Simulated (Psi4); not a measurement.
## Excited-state calculation, with input and output: BiH2Br

- system: BiH2Br, SMILES [H][Bi]([H])[Br]
- method: TDHF/def2-QZVPP, RHF, core potentials def2 (Psi4 1.11)

The geometry comes from this level: GFN2-xTB.

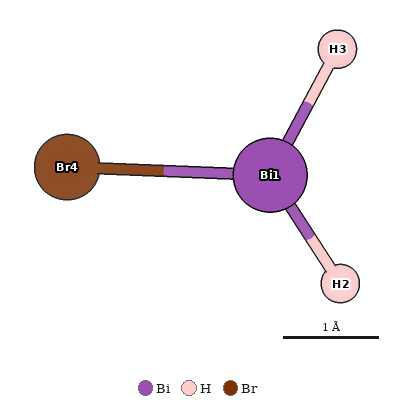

Fig. 1: The structure (ball-and-stick view, seen at a tilt; atoms are numbered from 1 in the order of the input). Sticks mark near contacts. Bond lengths as drawn: Bi–Br 2.59 Å and Bi–H 1.78 Å.

### Key numbers

| quantity | value |
| --- | --- |
| outcome | converged |
| total energy | −2787.208611 hartree |
| basis functions | 231 |
| HOMO | −10.12 eV |
| LUMO | 0.75 eV |
| dipole moment | 3.70 D |
| lowest excitation | 5.06 eV |
| hardware | 1 thread of Intel Xeon (Granite Rapids), 128 GiB of memory available, shared host |
| wall time | 19 s |
| peak memory | 0.52 GiB |

### Input (run.py)
```python
import psi4

psi4.set_memory('1600 MB')
psi4.set_num_threads(1)
psi4.core.set_output_file('run.log', False)

molecule = psi4.geometry("""
0 1
Bi     0.087090     0.164830     0.891480
H      1.521510     0.127480    -0.162900
H     -0.599870     1.402860    -0.186590
Br    -1.008730    -1.695160    -0.541980
symmetry c1
""")

psi4.set_options(dict(basis='def2-QZVPP', puream=True, scf_type='df', save_jk=True))

from psi4.driver.procrouting.response.scf_response import tdscf_excitations
energy_value, wavefunction = psi4.energy("scf", return_wfn=True)
states = tdscf_excitations(wavefunction, states=4, tda=False)
for k, s in enumerate(states, 1):
    print(f"root {k}: {s['EXCITATION ENERGY'] * 27.211386:.4f} eV  f = {s['OSCILLATOR STRENGTH (LEN)']:.4f}  {s['SYMMETRY']}")
print(f'scf energy: {energy_value:.10f} Eh')
```

Launched with:
```bash
python run.py
```

### The program's output
```
=> Loading Basis Set <=

    Name: DEF2-QZVPP
    Role: ORBITAL
    Keyword: BASIS

    !!!  WARNING: ECP capability is in beta. Please check occupations closely.  !!!

         ---------------------------------------------------------
                                   SCF
                              RHF Reference
                        1 Threads,   1525 MiB Core
         ---------------------------------------------------------

  ==> Geometry <==

    Molecular point group: c1
    Full point group: C1

    Geometry (in Angstrom), charge = 0, multiplicity = 1:

       Center              X                  Y                   Z               Mass
    ------------   -----------------  -----------------  -----------------  -----------------
         BI           0.295697584266     0.502138734878     0.397618821172   208.980399100000
         H            1.730117584266     0.464788734878    -0.656761178828     1.007825032230
         H           -0.391262415734     1.740168734878    -0.680451178828     1.007825032230
         BR          -0.800122415734    -1.357851265122    -1.035841178828    78.918337600000

  Running in c1 symmetry.

  Rotational constants: A =      2.65243  B =      0.04336  C =      0.04334 [cm^-1]
  Rotational constants: A =  79517.82057  B =   1299.88961  C =   1299.28721 [MHz]
  Nuclear repulsion =  190.060527084688943

  Charge       = 0
  Multiplicity = 1
  Electrons    = 60
  Nalpha       = 30
  Nbeta        = 30

  ==> Algorithm <==

  SCF Algorithm Type is DF.
  DIIS enabled.
  MOM disabled.
  Fractional occupation disabled.
  Guess Type is SAD.
  Energy threshold   = 1.00e-06
  Density threshold  = 1.00e-06
  Integral threshold = 1.00e-12

  ==> Primary Basis <==

  Basis Set: DEF2-QZVPP
    Blend: DEF2-QZVPP
    Number of shells: 69
    Number of basis functions: 231
    Number of Cartesian functions: 285
    Spherical Harmonics?: true
    Max angular momentum: 4

  Core potential: DEF2-QZVPP
    Number of shells: 4
    Number of ECP primitives: 18
    Number of ECP core electrons: 60
    Max angular momentum: 3

   => Loading Basis Set <=

    Name: (DEF2-QZVPP AUX)
    Role: JKFIT
    Keyword: DF_BASIS_SCF

  ==> Integral Setup <==

  DFHelper Memory: AOs need 0.227 GiB; user supplied 1.118 GiB.
  SCF_SUBTYPE=INCORE selected. In-core MEM_DF algorithm will be used.
  Using in-core AOs.

  ==> MemDFJK: Density-Fitted J/K Matrices <==

    J tasked:                   Yes
    K tasked:                   Yes
    wK tasked:                   No
    Memory [MiB]:              1144
    Algorithm:                 Core
    Schwarz Cutoff:           1E-12
    Mask sparsity (%):       4.9174
    Fitting Condition:        1E-10

   => Auxiliary Basis Set <=

  Basis Set: (DEF2-QZVPP AUX)
    Blend: DEF2-UNIVERSAL-JKFIT
    Number of shells: 125
    Number of basis functions: 553
    Number of Cartesian functions: 772
    Spherical Harmonics?: true
    Max angular momentum: 6

  Minimum eigenvalue in the overlap matrix is 4.7305463613E-04.
  Reciprocal condition number of the overlap matrix is 7.3502183960E-05.
    Using symmetric orthogonalization.

  ==> Pre-Iterations <==

  SCF Guess: Superposition of Atomic Densities via on-the-fly atomic UHF (no occupation information).

   -------------------------
    Irrep   Nso     Nmo
   -------------------------
     A        231     231
   -------------------------
    Total     231     231
   -------------------------

  ==> Iterations <==

                           Total Energy        Delta E     RMS |[F,P]|

   @DF-RHF iter SAD: -2783.47782920482132   -2.78348e+03   0.00000e+00
   @DF-RHF iter   1: -2786.81579784033875   -3.33797e+00   7.75588e-03 ADIIS/DIIS
   @DF-RHF iter   2: -2787.07659523230086   -2.60797e-01   5.10423e-03 ADIIS/DIIS
   @DF-RHF iter   3: -2787.20751332140162   -1.30918e-01   2.22938e-04 ADIIS/DIIS
   @DF-RHF iter   4: -2787.20836422642788   -8.50905e-04   8.41472e-05 DIIS
   @DF-RHF iter   5: -2787.20856189167307   -1.97665e-04   2.11002e-05 DIIS
   @DF-RHF iter   6: -2787.20860243771540   -4.05460e-05   1.05559e-05 DIIS
   @DF-RHF iter   7: -2787.20860964031999   -7.20260e-06   3.26984e-06 DIIS
   @DF-RHF iter   8: -2787.20861075171069   -1.11139e-06   1.01533e-06 DIIS
   @DF-RHF iter   9: -2787.20861088276251   -1.31052e-07   3.45347e-07 DIIS
  Energy and wave function converged.

  ==> Post-Iterations <==

    Orbital Energies [Eh]
    ---------------------

    Doubly Occupied:

       1A   -489.995356     2A    -65.135838     3A    -58.490969
       4A    -58.490114     5A    -58.490084     6A     -9.808265
       7A     -7.418361     8A     -7.414081     9A     -7.413943
      10A     -6.723839    11A     -4.304848    12A     -4.300814
      13A     -4.297390    14A     -3.161064    15A     -3.159028
      16A     -3.158855    17A     -3.153332    18A     -3.153329
      19A     -1.364349    20A     -1.359359    21A     -1.354790
      22A     -1.353945    23A     -1.347990    24A     -0.981082
      25A     -0.778634    26A     -0.469270    27A     -0.453256
      28A     -0.421335    29A     -0.394047    30A     -0.372024

    Virtual:

      31A      0.027626    32A      0.070169    33A      0.077929
      34A      0.141292    35A      0.148083    36A      0.166670
      37A      0.198285    38A      0.220009    39A      0.251636
      40A      0.251729    41A      0.284639    42A      0.285177
      43A      0.306761    44A      0.310158    45A      0.338548
      46A      0.371633    47A      0.378818    48A      0.473520
      49A      0.480881    50A      0.523119    51A      0.527385
      52A      0.529869    53A      0.610746    54A      0.631681
      55A      0.643998    56A      0.647540    57A      0.659977
      58A      0.717941    59A      0.728772    60A      0.764103
      61A      0.793227    62A      0.818724    63A      0.829398
      64A      0.830104    65A      0.838532    66A      0.839421
      67A      0.852141    68A      0.889456    69A      0.915164
      70A      0.963237    71A      0.963894    72A      1.033508
      73A      1.059304    74A      1.190232    75A      1.203609
      76A      1.232460    77A      1.233741    78A      1.261446
      79A      1.279759    80A      1.282088    81A      1.301956
      82A      1.344029    83A      1.398173    84A      1.407613
      85A      1.408522    86A      1.419803    87A      1.444773
      88A      1.451446    89A      1.474047    90A      1.478741
      91A      1.497719    92A      1.520624    93A      1.546593
      94A      1.638070    95A      1.758569    96A      1.780642
      97A      1.796641    98A      1.803285    99A      1.898632
     100A      1.901267   101A      1.909267   102A      1.934968
     103A      1.944688   104A      2.005419   105A      2.107277
     106A      2.128582   107A      2.160930   108A      2.222802
     109A      2.268362   110A      2.293382   111A      2.330270
     112A      2.424597   113A      2.456580   114A      2.500896
     115A      2.520689   116A      2.553649   117A      2.586650
     118A      2.601567   119A      2.634189   120A      2.688477
     121A      2.701672   122A      2.711929   123A      2.751830
     124A      2.837981   125A      2.880207   126A      2.907553
     127A      2.947196   128A      2.947774   129A      2.960688
     130A      3.015966   131A      3.021164   132A      3.026451
     133A      3.034558   134A      3.035869   135A      3.039157
     136A      3.042464   137A      3.045361   138A      3.053966
     139A      3.073149   140A      3.102543   141A      3.120835
     142A      3.160789   143A      3.189898   144A      3.302530
     145A      3.321293   146A      3.408114   147A      3.410087
     148A      3.456789   149A      3.479694   150A      3.528565
     151A      3.573118   152A      3.677868   153A      3.686869
     154A      3.698812   155A      4.098520   156A      4.118986
     157A      4.257070   158A      4.381754   159A      4.383502
     160A      4.856666   161A      5.509000   162A      5.516376
     163A      5.638366   164A      5.645390   165A      5.806822
     166A      5.967554   167A      5.969440   168A      6.081494
     169A      6.094753   170A      6.102962   171A      6.125547
     172A      6.145271   173A      6.159953   174A      6.251061
     175A      6.266711   176A      6.388178   177A      6.440227
     178A      6.478757   179A      6.502008   180A      6.629200
     181A      6.655097   182A      7.989112   183A      7.999524
     184A      8.033714   185A      8.044113   186A      8.219298
     187A      8.301511   188A      8.332230   189A      8.343826
     190A      8.461275   191A      8.549395   192A      8.580840
     193A      8.651329   194A      8.718934   195A      8.722050
     196A      8.861723   197A      9.227378   198A      9.269640
     199A      9.350359   200A      9.433773   201A      9.451043
     202A      9.493391   203A      9.622001   204A      9.751517
     205A      9.786857   206A     10.036155   207A     10.036380
     208A     10.053611   209A     10.063305   210A     10.112771
     211A     10.112992   212A     10.165621   213A     13.349067
     214A     14.475967   215A     14.477707   216A     14.805821
     217A     29.992902   218A     35.600111   219A     35.600235
     220A     35.607749   221A     35.612728   222A     35.636909
     223A     35.637237   224A     35.651624   225A     36.084570
     226A     36.091125   227A     36.126648   228A     78.720252
     229A     96.524671   230A    325.057112   231A   1827.854101

    Final Occupation by Irrep:
              A
    DOCC [    30 ]
    NA   [    30 ]
    NB   [    30 ]

  @DF-RHF Final Energy: -2787.20861088276251

   => Energetics <=

    Nuclear Repulsion Energy =            190.0605270846889425
    One-Electron Energy =               -4337.0988319265206883
    Two-Electron Energy =                1359.8296939590688908
    Total Energy =                      -2787.2086108827625139

Computation Completed

Properties will be evaluated at   0.000000,   0.000000,   0.000000 [a0]

Properties computed using the SCF density matrix

 Multipole Moments:

 ------------------------------------------------------------------------------------
     Multipole            Electronic (a.u.)      Nuclear  (a.u.)        Total (a.u.)
 ------------------------------------------------------------------------------------

 L = 1.  Multiply by 2.5417464519 to convert [e a0] to [Debye]
 Dipole X            :         38.0582241          -37.5382472            0.5199769
 Dipole Y            :         64.7087418          -63.8172718            0.8914700
 Dipole Z            :         54.7844218          -53.7559444            1.0284774
 Magnitude           :                                                    1.4570039

 ------------------------------------------------------------------------------------

	total time  =          4 seconds =       0.07 minutes

******************************************************************************************
**********                               WARNING                                **********
**********       The names of excited state variables changed between 1.5       **********
**********     and 1.6. For a quick solution, remove the symmetry specifier     **********
**********   from the variable name. For full details, see 'Notes on Psivars'   **********
**********                        in the documentation.                         **********
******************************************************************************************

         ---------------------------------------------------------
                         TDSCF excitation energies
         ---------------------------------------------------------

  ==> Options <==

     Residual threshold  : 1.0000e-04
     Initial guess       : denominators
     Reference           : RHF
     Solver type         : RPA (Hamiltonian)

  ==> Requested Excitations <==

      4 singlet states with A symmetry

  ==> Seeking the lowest 4 singlet states with A symmetry

                        Generalized Hamiltonian Solver

  ==> Options <==

    Max number of iterations        = 60
    Eigenvector tolerance           = 1.0000e-04
    Max number of expansion vectors = 800

  => Iterations <=
                              Max[D[value]]     Max[|R|]   # vectors
  HamiltonianSolver iter   1:   2.71179e-01  2.51295e-01     16
  HamiltonianSolver iter   2:   2.31441e-02  9.18850e-02     24
  HamiltonianSolver iter   3:   2.08428e-03  4.43872e-02     32
  HamiltonianSolver iter   4:   3.09132e-04  1.30123e-02     40
  HamiltonianSolver iter   5:   2.19545e-05  3.61830e-03     48
  HamiltonianSolver iter   6:   1.76415e-06  9.62764e-04     56
  HamiltonianSolver iter   7:   1.07335e-07  3.08927e-04     64
  HamiltonianSolver iter   8:   1.08487e-08  9.81243e-05     70      Converged

******************************************************************************************
**********                               WARNING                                **********
**********  Length-gauge rotatory strengths are **NOT** gauge-origin invariant  **********
******************************************************************************************

                                    Excitation Energy         Total Energy        Oscillator Strength             Rotatory Strength
     #   Sym: GS->ES (Trans)        au              eV              au          au (length)    au (velocity)    au (length)    au (velocity)
    ---- -------------------- --------------- --------------- --------------- --------------- --------------- --------------- ---------------
     1        A->A (1 A)       0.18578         5.05535        -2787.02283      0.0455          0.0409         -0.0001         -0.0001
     2        A->A (1 A)       0.20752         5.64696        -2787.00109      0.0059          0.0058          0.0002          0.0002
     3        A->A (1 A)       0.24159         6.57390        -2786.96702      0.1293          0.1234          0.0012          0.0012
     4        A->A (1 A)       0.25300         6.88448        -2786.95561      0.1029          0.0981         -0.0007         -0.0007

Contributing excitations and de-excitations
Only contributions with abs(coeff) > 1.00e-01 will be printed:

Excited State    1 (1 A):   0.18578 au   245.25 nm f = 0.0455
  Sums of squares: Xssq =  1.003256e+00; Yssq =  3.255636e-03; Xssq - Yssq =  1.000000e+00
     27a  ->  31a    -0.103633 ( 1.074%)
     30a  ->  31a    -0.954584 (91.123%)
     30a  ->  36a    -0.214600 ( 4.605%)

Excited State    2 (1 A):   0.20752 au   219.56 nm f = 0.0059
  Sums of squares: Xssq =  1.002640e+00; Yssq =  2.640415e-03; Xssq - Yssq =  1.000000e+00
     29a  ->  31a     0.947690 (89.812%)
     29a  ->  36a     0.250348 ( 6.267%)

Excited State    3 (1 A):   0.24159 au   188.60 nm f = 0.1293
  Sums of squares: Xssq =  1.002240e+00; Yssq =  2.239747e-03; Xssq - Yssq =  1.000000e+00
     27a  ->  31a     0.392184 (15.381%)
     28a  ->  31a     0.861326 (74.188%)
     28a  ->  36a     0.206207 ( 4.252%)

Excited State    4 (1 A):   0.25300 au   180.09 nm f = 0.1029
  Sums of squares: Xssq =  1.003169e+00; Yssq =  3.169445e-03; Xssq - Yssq =  1.000000e+00
     26a  ->  31a    -0.132989 ( 1.769%)
     26a  ->  33a     0.109763 ( 1.205%)
     27a  ->  32a     0.124460 ( 1.549%)
     28a  ->  32a     0.215963 ( 4.664%)
     30a  ->  32a     0.904594 (81.829%)
     30a  ->  35a     0.200605 ( 4.024%)

******************************************************************************************
**********                               WARNING                                **********
**********       The names of excited state variables changed between 1.5       **********
**********     and 1.6. For a quick solution, remove the symmetry specifier     **********
**********   from the variable name. For full details, see 'Notes on Psivars'   **********
**********                        in the documentation.                         **********
******************************************************************************************
```

### Standard output
```
root 1: 5.0553 eV  f = 0.0455  A
root 2: 5.6470 eV  f = 0.0059  A
root 3: 6.5739 eV  f = 0.1293  A
root 4: 6.8845 eV  f = 0.1029  A
scf energy: -2787.2086108828 Eh
```

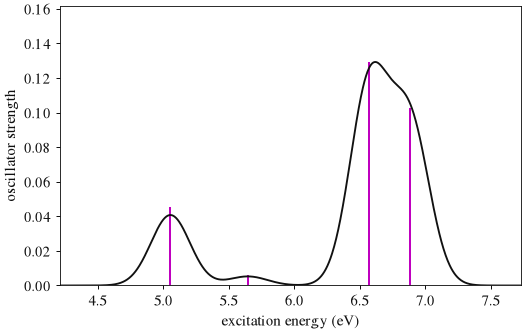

Fig. 2: Computed excitations as sticks (degenerate states added up, dark ones marked on the axis), with a Gaussian envelope of 0.35 eV full width at half maximum, scaled to the tallest. Of the 4 states the lowest lies at 5.06 eV (f = 0.045); the strongest line is at 6.57 eV, or 189 nm (f = 0.129).

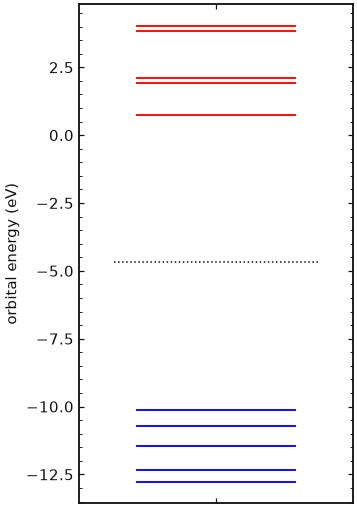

Fig. 3: Orbital energies near the frontier; the dotted line parts filled from empty levels, and levels within 0.02 eV of each other stand side by side. Highest filled −10.12 eV, lowest empty 0.75 eV, 10.87 eV apart.
